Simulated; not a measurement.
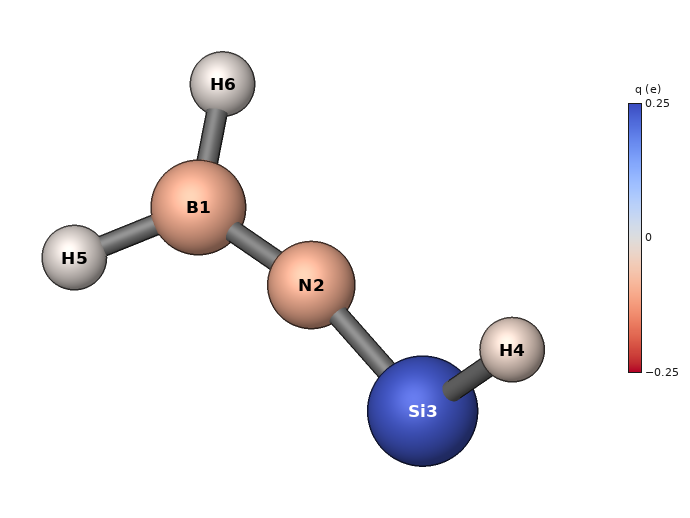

Atoms are coloured by their Mulliken charges. The species is neutral and a spin doublet. The computed structure is the end point of a PBE-D4/def2-SVP optimisation. No frequency run is at hand to confirm it as a minimum. Properties computed with UKS PBE-D4/def2-SVP.

Give the Mulliken charges atom by atom.

```json
{"atom": "B1", "value (e)": "−0.09"}
{"atom": "N2", "value (e)": "−0.09"}
{"atom": "Si3", "value (e)": "0.24"}
{"atom": "H4", "value (e)": "−0.03"}
{"atom": "H5", "value (e)": "−0.01"}
{"atom": "H6", "value (e)": "−0.01"}
```

Mulliken values depend strongly on the basis set and can even reverse the polarity of a bond.

Time and hardware: the run behind this (6 atoms in its input) took 27 s of wall time on 2 threads of Arm Neoverse V1. The host was shared with other jobs. The program was a development build.
